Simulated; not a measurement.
**Molecular dynamics of AlN$_{2}$H$_{4}$F (part 2 of 2)**

The same run, continued: AlN$_{2}$H$_{4}$F; RKS LDA/def2-SVP. One setting was made poor on purpose. It belongs to a series of runs on one base structure; here: dynamics from the start.

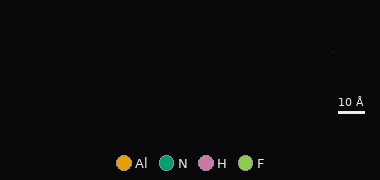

*The geometry at step 28 of the log (ball-and-stick view, seen on its broad side).*

## Trajectory as extended XYZ, continued
```
8
Properties=species:S:1:pos:R:3:forces:R:3 step=15 time_fs=45.0 energy=-12284.60362 temperature=1133.2
Al    0.1113   -0.0985    0.0818   -1.1573   0.9828  -0.7447
N     0.0108   -0.1802    1.8328    8.7369  -2.5215  -5.6347
H    -0.7278    0.0299    2.2478   -9.2130   2.5463   5.2119
H     0.7293   -0.5082    2.4489    0.6344  -0.2637   0.5726
N     1.5774    0.0576   -0.9041    0.4827  -0.1038  -0.3183
H     2.5656    0.1014   -0.5853   -0.7042  -0.0855   0.0334
H     1.5915    0.1146   -1.9385   -0.2158  -0.0616   0.4888
F    -1.4271    0.2681   -0.6073    1.4364  -0.4928   0.3909
8
Properties=species:S:1:pos:R:3:forces:R:3 step=16 time_fs=48.0 energy=-12282.31238 temperature=1786.8
Al    0.1056   -0.0969    0.0694   -1.3229   0.8160  -0.9008
N     0.0594   -0.1880    1.7895   -2.5838   0.0274   4.7083
H    -1.3329    0.0918    2.6703    4.0890  -0.8699  -2.7904
H     0.7256   -0.5362    2.5405   -1.0465   0.5120  -0.9463
N     1.5583    0.0752   -0.9023   -1.2593  -0.0755  -0.8026
H     2.4853   -0.0014   -0.5497    1.2676  -0.0852   0.3878
H     1.5375    0.1190   -1.9313    0.0709  -0.0338   0.3173
F    -1.4149    0.2385   -0.5946    0.7849  -0.2910   0.0266
8
Properties=species:S:1:pos:R:3:forces:R:3 step=17 time_fs=51.0 energy=-12281.22778 temperature=311.6
Al    0.0964   -0.0874    0.0642   -0.7838   0.5664  -0.4169
N     0.0816   -0.1887    1.7816   -2.8809   0.3385   2.9612
H    -1.5203    0.0640    2.7940    3.2325  -0.5391  -2.3038
H     0.6342   -0.5212    2.5638    0.1656  -0.1212   0.3780
N     1.5402    0.1001   -0.9046    1.3794  -0.5069   1.8568
H     2.4978   -0.0937   -0.4737   -1.4211   0.3746  -1.1219
H     1.4805    0.1364   -1.9036    0.3991  -0.0339  -1.0079
F    -1.3980    0.2107   -0.5878   -0.0908  -0.0784  -0.3454
8
Properties=species:S:1:pos:R:3:forces:R:3 step=18 time_fs=54.0 energy=-12281.88931 temperature=962.8
Al    0.0894   -0.0775    0.0635    0.0030   0.3227   0.3314
N     0.0874   -0.1805    1.7879   -3.7967   0.4022   2.9978
H    -1.3978   -0.0062    2.7073    3.6233  -0.4220  -2.6655
H     0.5853   -0.4929    2.6046    0.5808  -0.2418   0.4583
N     1.5337    0.1206   -0.8897   -1.6865   0.3465  -1.3991
H     2.4054   -0.1588   -0.5255    1.8301  -0.4199   0.2787
H     1.4546    0.1611   -1.9257    0.4277  -0.0884   0.7085
F    -1.3807    0.1883   -0.5826   -0.9816   0.1007  -0.7101
8
Properties=species:S:1:pos:R:3:forces:R:3 step=19 time_fs=57.0 energy=-12284.50761 temperature=2953.9
Al    0.0872   -0.0681    0.0633    0.9392  -0.0540   1.7285
N     0.0752   -0.1689    1.8155   -3.4404  -0.5074   4.6541
H    -0.9920   -0.1032    2.4098    3.5198  -0.0919  -2.7424
H     0.6037   -0.4892    2.6879   -0.0809   0.4682  -1.8996
N     1.5198    0.1309   -0.8747    2.4118  -0.8954   0.7157
H     2.4783   -0.2474   -0.5868   -1.5488   0.7080  -0.3734
H     1.4971    0.2031   -1.8732   -0.0068   0.1267  -1.1008
F    -1.3637    0.1737   -0.5786   -1.7940   0.2458  -0.9820
8
Properties=species:S:1:pos:R:3:forces:R:3 step=20 time_fs=60.0 energy=-12242.41229 temperature=904128.4
Al    0.0946   -0.0602    0.0595    1.0256  -0.1098   3.1052
N     0.0475   -0.1606    1.8676  295.6226  -4.6689 -33.7710
H    -0.3702   -0.1543    1.9104  -296.5562   4.5197  32.6410
H     0.6219   -0.4524    2.6228    0.2398   0.0267   0.0630
N     1.5157    0.1254   -0.8467    0.2165   0.9245  -4.4295
H     2.4078   -0.2573   -0.6758    1.7235  -0.6808   0.8021
H     1.5395    0.2862   -1.9343   -0.4170  -0.2234   2.4382
F    -1.3578    0.1698   -0.5784   -1.8549   0.2119  -0.8490
8
Properties=species:S:1:pos:R:3:forces:R:3 step=21 time_fs=63.0 energy=-12274.70063 temperature=2800965.1
Al    0.1072   -0.0531    0.0601    1.9165  -0.5376   3.7451
N     1.7304   -0.1879    1.7225   -6.4783  -0.9854   1.5388
H   -23.6073    0.2051    4.0625    0.0001   0.0000   0.0000
H     0.6516   -0.4148    2.5787    3.6951   0.7835  -2.1458
N     1.5053    0.1199   -0.8425    3.6365  -0.9605  -0.6399
H     2.4778   -0.3015   -0.6867   -1.7054   0.7517   0.5687
H     1.5246    0.3708   -1.7807   -0.1416   0.8491  -3.0831
F    -1.3678    0.1699   -0.5910   -0.9228   0.0991   0.0161
8
Properties=species:S:1:pos:R:3:forces:R:3 step=22 time_fs=66.0 energy=-12269.68113 temperature=2060740.0
Al    0.1226   -0.0484    0.0695   -0.7305  -0.3832   2.1870
N     3.1300   -0.2250    1.6093   -2.0098  -0.1212   0.2421
H   -43.5893    0.5182    5.8834    0.0000   0.0000   0.0000
H     0.9624   -0.3067    2.3472    0.8140   0.1934  -1.7138
N     1.5115    0.1109   -0.8451   -0.3563   2.2481  -5.3247
H     2.4044   -0.2533   -0.6675    2.2867  -0.8060   1.1757
H     1.5029    0.5031   -1.9069   -0.1627  -1.1158   2.8431
F    -1.3796    0.1694   -0.6140    0.1585  -0.0153   0.5906
8
Properties=species:S:1:pos:R:3:forces:R:3 step=23 time_fs=69.0 energy=-12268.98327 temperature=1522423.2
Al    0.1317   -0.0501    0.0785   -0.4699  -0.0481   1.9907
N     4.3153   -0.2575    1.5141   -0.6512  -0.0322  -0.2030
H   -60.7597    0.7902    7.4568    0.0000   0.0000   0.0000
H     1.3164   -0.1968    1.9763   -1.2141   0.0029  -1.5521
N     1.5166    0.1205   -0.8717    3.5361  -1.1413   0.0007
H     2.5111   -0.3040   -0.5553   -2.3907   1.4451  -0.6585
H     1.4714    0.5210   -1.8053    0.3789  -0.0524  -0.5177
F    -1.3873    0.1725   -0.6341    0.8109  -0.1740   0.9399
8
Properties=species:S:1:pos:R:3:forces:R:3 step=24 time_fs=72.0 energy=-12268.62967 temperature=1121935.6
Al    0.1377   -0.0468    0.0905    0.2013   0.0375   1.2808
N     5.3306   -0.2788    1.4447   -0.2159  -0.0026  -0.0747
H   -75.5098    1.0570    8.8210    0.0000   0.0000   0.0000
H     1.5841   -0.0973    1.5342   -2.0791  -0.1394  -0.6204
N     1.5453    0.1259   -0.8813   -1.6116  -0.8856   1.6918
H     2.3808   -0.2350   -0.4963    1.8428  -0.2778   0.3142
H     1.4693    0.5547   -1.7295    0.6291   1.4693  -3.7158
F    -1.3910    0.1732   -0.6484    1.2336  -0.2015   1.1242
8
Properties=species:S:1:pos:R:3:forces:R:3 step=25 time_fs=75.0 energy=-12267.97737 temperature=831984.1
Al    0.1478   -0.0386    0.0989   -0.2431  -0.0066   0.2906
N     6.1998   -0.2907    1.4005   -0.0683   0.0010  -0.0245
H   -88.1943    1.3388    9.9923    0.0000   0.0000   0.0000
H     1.6872   -0.0117    1.1202   -2.0229  -0.1458   0.8871
N     1.5607    0.1301   -0.8766   -1.2855   2.4526  -5.5419
H     2.3964   -0.1993   -0.4086    1.0990   0.0117  -0.4209
H     1.5154    0.6758   -1.9452    1.0323  -2.1371   3.5316
F    -1.3894    0.1725   -0.6572    1.4885  -0.1759   1.2780
8
Properties=species:S:1:pos:R:3:forces:R:3 step=26 time_fs=78.0 energy=-12267.97108 temperature=624984.3
Al    0.1587   -0.0377    0.0960   -1.2025  -0.0394  -0.3585
N     6.9537   -0.2954    1.3751   -0.0237   0.0007  -0.0090
H   -99.1469    1.6458   11.0085    0.0000   0.0000   0.0000
H     1.6583    0.0645    0.8488   -1.3709   0.0708   2.3762
N     1.5642    0.1524   -0.9035    2.6928  -0.0276  -2.1823
H     2.5051   -0.1601   -0.3671   -2.1809   0.7395  -2.1047
H     1.6639    0.5706   -1.8830    0.4723  -0.5525   1.0278
F    -1.3881    0.1731   -0.6555    1.6129  -0.1916   1.2504
8
Properties=species:S:1:pos:R:3:forces:R:3 step=27 time_fs=81.0 energy=-12267.75704 temperature=459737.1
Al    0.1626   -0.0454    0.0852   -1.2291   0.2566  -1.2927
N     7.6067   -0.2946    1.3575   -0.0084   0.0002  -0.0036
H  -108.5885    1.9424   11.8770    0.0000   0.0000   0.0000
H     1.5516    0.1487    0.8186   -0.7704   0.1534   2.9040
N     1.5777    0.1743   -0.9404   -2.5632  -2.2025   5.4136
H     2.4296   -0.0877   -0.4788    0.8917  -0.6250   0.6015
H     1.8255    0.4116   -1.7630    2.1220   2.6850  -8.8254
F    -1.3893    0.1728   -0.6458    1.5574  -0.2678   1.2025
8
Properties=species:S:1:pos:R:3:forces:R:3 step=28 time_fs=84.0 energy=-12266.96568 temperature=341725.9
Al    0.1625   -0.0543    0.0660   -1.4996   0.5177  -1.5687
N     8.1718   -0.2919    1.3407   -0.0049  -0.0003  -0.0018
H  -116.6946    2.1990   12.6125    0.0000   0.0000   0.0000
H     1.3782    0.2056    1.0297   -0.5524  -0.0656   1.5877
N     1.5705    0.1803   -0.9473    2.2127   0.9419  -5.7052
H     2.4353   -0.1371   -0.5028    0.4121  -0.1092   0.1057
H     2.1019    0.4602   -2.3612   -1.9822  -0.9581   4.3969
F    -1.3932    0.1738   -0.6343    1.4144  -0.3264   1.1855
8
Properties=species:S:1:pos:R:3:forces:R:3 step=29 time_fs=87.0 energy=-12266.81261 temperature=251675.0
Al    0.1580   -0.0566    0.0431   -0.1305   0.8941  -0.7012
N     8.6700   -0.2861    1.3163   -0.0039  -0.0005  -0.0015
H  -123.6511    2.4149   13.2389    0.0000   0.0000   0.0000
H     1.1634    0.2041    1.3417   -1.0782  -0.3756  -0.0067
N     1.5789    0.1928   -0.9825    3.3453  -0.2179  -3.8378
H     2.4762   -0.2054   -0.5391   -1.1966   0.7124  -0.6604
H     2.1562    0.4004   -2.5311   -1.9466  -0.6918   4.3051
F    -1.3906    0.1724   -0.6205    1.0104  -0.3206   0.9026
8
Properties=species:S:1:pos:R:3:forces:R:3 step=30 time_fs=90.0 energy=-12268.41467 temperature=189086.6
Al    0.1543   -0.0518    0.0254    1.3735   1.1063   0.2714
N     9.1089   -0.2750    1.2897   -0.0030  -0.0005  -0.0014
H  -129.6304    2.6192   13.7296    0.0000   0.0000   0.0000
H     0.8705    0.1587    1.6175   -1.0469  -0.4755  -1.2686
N     1.6114    0.2013   -1.0281   -0.5429   0.7350  -5.5723
H     2.4293   -0.2031   -0.6633    2.0750  -0.8030   1.1696
H     2.0315    0.2874   -2.3530   -2.1721  -0.3215   5.0146
F    -1.3780    0.1783   -0.5978    0.3164  -0.2409   0.3868
8
Properties=species:S:1:pos:R:3:forces:R:3 step=31 time_fs=93.0 energy=-12266.58992 temperature=144884.6
Al    0.1566   -0.0486    0.0110    2.3180   1.0779   0.8348
N     9.4893   -0.2705    1.2683   -0.0024  -0.0005  -0.0009
H  -134.7913    2.8115   14.0851    0.0000   0.0000   0.0000
H     0.5231    0.0690    1.7758   -0.4799  -0.3634  -1.8952
N     1.6460    0.2057   -1.0995   -3.2378   0.6296  33.5728
H     2.5583   -0.2407   -0.6725   -2.0023   1.2007  -0.5433
H     1.7459    0.1415   -1.8367    3.6346  -2.3837 -31.8579
F    -1.3671    0.1935   -0.5721   -0.2303  -0.1608  -0.1103
8
Properties=species:S:1:pos:R:3:forces:R:3 step=32 time_fs=96.0 energy=-12263.88420 temperature=125390.7
Al    0.1698   -0.0427    0.0077    0.6058   0.6863   1.3856
N     9.8141   -0.2768    1.2461   -0.0007  -0.0001  -0.0002
H  -139.2442    2.9713   14.3660    0.0000   0.0000   0.0000
H     0.1964   -0.0476    1.7573    0.0973  -0.1927  -1.4261
N     1.6705    0.2164   -0.9682   -4.7093   1.1579  -1.3639
H     2.5100   -0.1509   -0.7179    4.2113  -1.6378   0.9793
H     1.8282   -0.2116   -3.9333   -0.0525   0.1176   0.7675
F    -1.3611    0.2118   -0.5510   -0.1519  -0.1311  -0.3422
8
Properties=species:S:1:pos:R:3:forces:R:3 step=33 time_fs=99.0 energy=-12263.21260 temperature=91184.5
Al    0.1789   -0.0302    0.0145   -0.5632   0.1111   0.3950
N    10.0966   -0.2837    1.2265   -0.0004  -0.0001  -0.0001
H  -143.0785    3.1007   14.6147    0.0000   0.0000   0.0000
H    -0.0798   -0.1773    1.5652    0.4698  -0.1363   0.4557
N     1.6672    0.2347   -0.8630    4.5865  -1.5019   0.4971
H     2.8023   -0.1989   -0.6940   -4.2959   1.5272  -0.6865
H     1.9219   -0.5129   -5.6058   -0.0016   0.0045   0.0088
F    -1.3561    0.2306   -0.5339   -0.1951  -0.0045  -0.6700
8
Properties=species:S:1:pos:R:3:forces:R:3 step=34 time_fs=102.0 energy=-12263.42859 temperature=66996.4
Al    0.1795   -0.0185    0.0199   -0.5523   0.2558  -0.9383
N    10.3442   -0.2959    1.2149   -0.0003   0.0000  -0.0001
H  -146.3657    3.2146   14.8451    0.0000   0.0000   0.0000
H    -0.2970   -0.3236    1.3923    0.2712  -0.5424   2.1398
N     1.6904    0.2352   -0.7636    2.6636  -0.7664   0.0253
H     2.7053   -0.1569   -0.7241   -2.0260   0.8112  -0.2246
H     1.9943   -0.7634   -6.9988   -0.0005   0.0005   0.0000
F    -1.3551    0.2473   -0.5215   -0.3558   0.2413  -1.0022
8
Properties=species:S:1:pos:R:3:forces:R:3 step=35 time_fs=105.0 energy=-12262.43403 temperature=50781.4
Al    0.1808   -0.0138    0.0238   -0.9527  -0.0838   0.2709
N    10.5563   -0.3156    1.2114   -0.0001   0.0000  -0.0001
H  -149.1791    3.3280   15.0881    0.0000   0.0000   0.0000
H    -0.4668   -0.4999    1.4009    0.7881  -0.2423   0.6554
N     1.7280    0.2286   -0.6703  -13.1425   5.3501   1.9624
H     2.4992   -0.0972   -0.7723   13.4606  -5.4181  -1.9401
H     2.0387   -0.9517   -8.1984   -0.0003   0.0002   0.0001
F    -1.3608    0.2661   -0.5127   -0.1531   0.3939  -0.9485
8
Properties=species:S:1:pos:R:3:forces:R:3 step=36 time_fs=108.0 energy=-12258.99479 temperature=41049.9
Al    0.1833   -0.0171    0.0312   -4.6717  -1.4786   2.3348
N    10.7313   -0.3387    1.2082   -0.0004  -0.0001  -0.0002
H  -151.6209    3.4389   15.3325    0.0000   0.0000   0.0000
H    -0.5484   -0.6836    1.4744    1.1587   0.2892  -0.5050
N     1.6804    0.2525   -0.5819    6.7512  -0.5638  -2.1598
H     3.4296   -0.5012   -1.0082   -3.5663   1.3867   0.9259
H     2.0709   -1.1104   -9.2206   -0.0002   0.0001   0.0000
F    -1.3706    0.2892   -0.5067    0.3287   0.3663  -0.5956
8
Properties=species:S:1:pos:R:3:forces:R:3 step=37 time_fs=111.0 energy=-12257.26921 temperature=29404.7
Al    0.1731   -0.0286    0.0463   -5.6466  -1.9239   2.5426
N    10.8747   -0.3649    1.2048   -0.0003  -0.0001  -0.0002
H  -153.7577    3.5656   15.5487    0.0000   0.0000   0.0000
H    -0.5300   -0.8131    1.5220    1.1220   0.5473  -0.8394
N     1.6775    0.2721   -0.5223    5.6287   0.4696  -1.8569
H     3.9265   -0.7557   -1.1706   -1.7061   0.6306   0.4987
H     2.1091   -1.2587  -10.0923   -0.0002   0.0001   0.0000
F    -1.3805    0.3114   -0.5022    0.6025   0.2764  -0.3449
8
Properties=species:S:1:pos:R:3:forces:R:3 step=38 time_fs=114.0 energy=-12257.16695 temperature=22028.5
Al    0.1420   -0.0408    0.0644   -3.9091  -1.7682   1.9232
N    11.0037   -0.3900    1.2061   -0.0002  -0.0001  -0.0001
H  -155.6009    3.6940   15.7349    0.0000   0.0000   0.0000
H    -0.4634   -0.8972    1.4947    0.9855   0.5735  -0.7709
N     1.7127    0.2907   -0.4832    3.5416   0.5171  -1.0817
H     4.1792   -0.9436   -1.2699   -1.0262   0.3557   0.3116
H     2.1243   -1.3969  -10.8766   -0.0001   0.0001   0.0001
F    -1.3878    0.3296   -0.5032    0.4085   0.3217  -0.3821
8
Properties=species:S:1:pos:R:3:forces:R:3 step=39 time_fs=117.0 energy=-12257.38991 temperature=16727.4
Al    0.0987   -0.0492    0.0774   -1.1645  -1.3170   0.9992
N    11.1301   -0.4064    1.2050   -0.0001  -0.0001  -0.0001
H  -157.1627    3.7870   15.8993    0.0000   0.0000   0.0000
H    -0.3626   -0.9493    1.4101    0.6818   0.3432  -0.3233
N     1.7749    0.3022   -0.4605    1.2711   0.2524  -0.3852
H     4.2903   -1.1033   -1.3316   -0.7873   0.2600   0.2457
H     2.1464   -1.5297  -11.6024   -0.0001   0.0001   0.0000
F    -1.3989    0.3459   -0.5071   -0.0009   0.4613  -0.5363
8
Properties=species:S:1:pos:R:3:forces:R:3 step=40 time_fs=120.0 energy=-12257.39349 temperature=12048.3
Al    0.0524   -0.0583    0.0882    1.4960  -0.3790  -0.3144
N    11.2431   -0.4223    1.2046   -0.0001  -0.0001  -0.0001
H  -158.4891    3.8470   16.0479    0.0000   0.0000   0.0000
H    -0.2330   -0.9480    1.3096    0.1777  -0.4805   0.8319
N     1.8401    0.3118   -0.4454   -0.3363  -0.0148  -0.0025
H     4.3399   -1.2166   -1.3640   -0.7061   0.2495   0.2246
H     2.1954   -1.6315  -12.2352    0.0000   0.0000   0.0000
F    -1.4059    0.3657   -0.5087   -0.6313   0.6248  -0.7396
```

This output came from the following input.

## Input file
```yaml
crystal:
  periodic: [false, false, false]
  atoms:
    - { symbol: Al, position_ang: [0.094144, 0.096691, 0.060311] }
    - { symbol: "N", position_ang: [0.02167, -0.135626, 1.802253] }
    - { symbol: H, position_ang: [-0.848468, -0.09876, 2.338755] }
    - { symbol: H, position_ang: [0.815732, -0.322442, 2.418223] }
    - { symbol: "N", position_ang: [1.574749, 0.033392, -0.887005] }
    - { symbol: H, position_ang: [2.513922, -0.144151, -0.524362] }
    - { symbol: H, position_ang: [1.601266, 0.17502, -1.899682] }
    - { symbol: F, position_ang: [-1.330415, 0.395876, -0.743493] }
basis:
  gaussian: { orbitals: def2-SVP }
hamiltonian:
  xc: lda
md:
  timestep: 3.0
  n_steps: 40
  ensemble: nvt_langevin
  temperature: 500.0
  initial_velocities: maxwell_boltzmann
  seed: 787146
  friction: 0.05
```

Launched with:
```bash
dft run input.yaml --threads 2 --pin off --max-ram 3072MiB --backend cpu --events-out ev --progress --plain --runs-dir out
```

## Key numbers

```csv
quantity,value
outcome,finished
mean temperature over the second half,557613 K
trajectory,"40 steps, 120 fs"
ensemble,nvt_langevin
temperature in the input,500.0 K
time step,3.0 fs
potential energy (last step),−12257.3936 eV
mean-field energy (last step),−12257.3936 eV
largest force (length of the vector) (last step),1.575 eV/Å
hardware,"2 threads of Arm Neoverse V1, 24 GiB of memory available, shared host"
wall time,3 min (CPU time 5.8 min)
peak memory,0.14 GiB
```

## Notes

A deliberately poor setting: time step. So short a trajectory is not equilibrated. The logged temperature at the start can lie below the typed one, since it is counted over all degrees of freedom. The mean temperature stays far from the 500 K of the thermostat over the second half: the run isn't equilibrated. The integration failed: the conserved energy drifts or the temperature runs away, so the later frames and the averages aren't results; the time step is too long for this system.
